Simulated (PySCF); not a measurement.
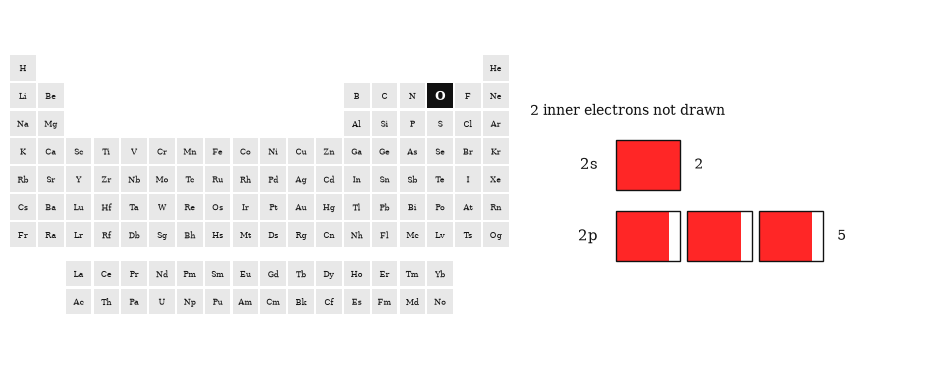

Figure 1. Left, the place of oxygen in the periodic table; right, the outer shells of the nominal configuration: a box for each of the 2l + 1 orbitals, shaded by the share of the shell that is filled, with the electron count at the right.

# O⁻: atomic calculation

System: O⁻, configuration 1s2 2s2 2p5, multiplicity 2.
Method: unrestricted PBE0, dyall-av3z, non-relativistic, point nucleus (PySCF).

## Summary

| quantity | value |
| --- | --- |
| outcome | converged; a filled orbital lies above zero |
| total energy | −75.073871 hartree |
| kinetic energy | 74.846350 hartree |
| ⟨S²⟩ | 0.759 |
| ⟨L²⟩ | 2.03 |
| SCF iterations | 7 |
| hardware | 1 CPU thread, shared host |

## Notes

The highest filled orbital (2p, 1.16 eV) lies above zero. That is common for anions, where the functional's self-interaction leaves the outer electrons unbound; only the finite basis holds them, so such levels depend on it.

## The input
```python
from pyscf import gto, scf, dft, mp, cc
import basis_set_exchange as bse
mol = gto.M(atom="O 0 0 0", charge=-1, spin=1, symmetry="D2h",
            basis=gto.basis.parse(bse.get_basis("dyall-av3z", elements=["O"], fmt="nwchem")))
mf = dft.UKS(mol, xc="PBE0")
mf.irrep_nelec = {'Ag': (2, 2), 'B1u': (1, 1), 'B2u': (1, 1), 'B3u': (1, 0)}
mf.kernel()
```

The script is an equivalent of what the driver set up; the driver started from orbitals of its own, so the log can be shorter than this script's would be, and it computed the properties (radii, ⟨L²⟩, response) afterwards. It held the occupations shell by shell, which the script's counts by irreducible representation don't always enforce.

## Log (extracts)
```
damping factor = 0
level_shift factor = 0
DIIS = <class 'pyscf.scf.diis.CDIIS'>
diis_start_cycle = 1
diis_space = 10
diis_damp = 0
SCF conv_tol = 1e-09
SCF conv_tol_grad = None
number electrons alpha = 5  beta = 4
XC functionals = PBE0
    C. Adamo and V. Barone.,  J. Chem. Phys. 110, 6158 (1999)
    M. Ernzerhof and G. E. Scuseria.,  J. Chem. Phys. 110, 5029 (1999)
cycle= 1 E= -75.0726384912889  delta_E= -0.00722  |g|= 0.0449  |ddm|= 0.125
cycle= 2 E= -75.0703140450676  delta_E= 0.00232  |g|= 0.0928  |ddm|= 0.0705
cycle= 3 E= -75.0737962889017  delta_E= -0.00348  |g|= 0.00824  |ddm|= 0.0383
cycle= 4 E= -75.0738558783454  delta_E= -5.96e-05  |g|= 0.00223  |ddm|= 0.00765
cycle= 5 E= -75.0738701421104  delta_E= -1.43e-05  |g|= 0.000561  |ddm|= 0.00649
cycle= 6 E= -75.0738708423153  delta_E= -7e-07  |g|= 2.26e-05  |ddm|= 0.00165
cycle= 7 E= -75.0738708431982  delta_E= -8.83e-10  |g|= 1.15e-06  |ddm|= 5.99e-05
converged SCF energy = -75.0738708431982  <S^2> = 0.75878204  2S+1 = 2.0087628
```

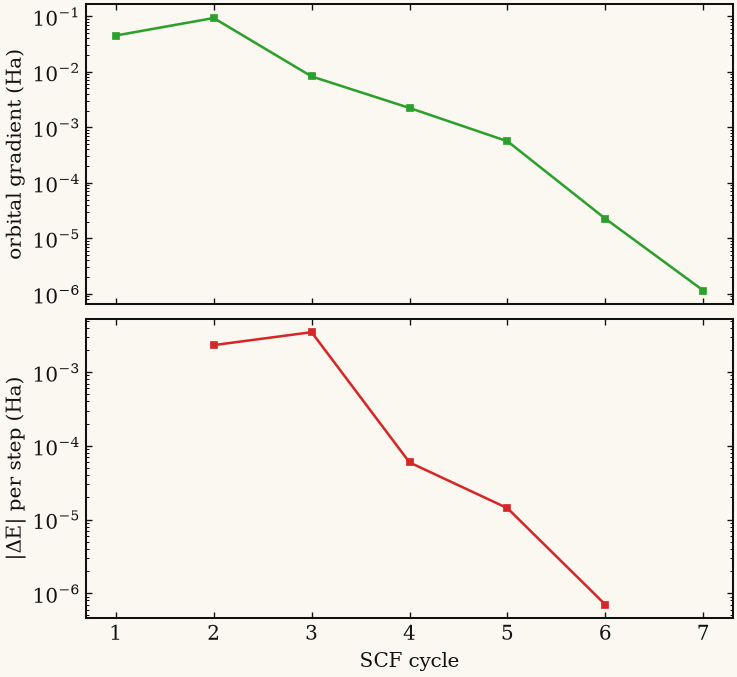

Figure 2. Convergence: orbital gradient and change of the energy from step to step (the smallest changes aren't drawn) against the SCF cycle. The residual comes down, with one marked jump up, by a factor of about 2, at step 2. It goes from 0.045 to 1.2×10⁻⁶ in 7 steps.

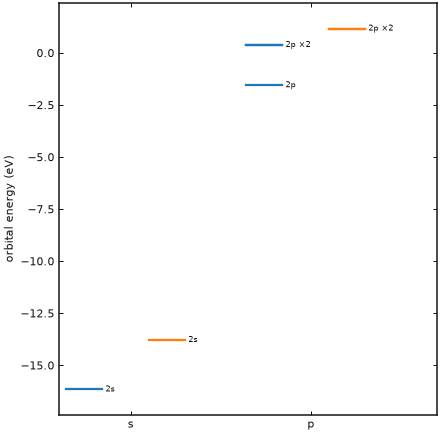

Figure 3. Orbital energies of the mean field, from the top down to −16.2 eV, by angular momentum, α spin at the left of each column and β at the right; ×n counts the orbitals under one label. The highest filled orbital is 2p β at 1.16 eV, the lowest empty one p β at 5.09 eV. A filled level above zero isn't a property of the atom (see the remarks).
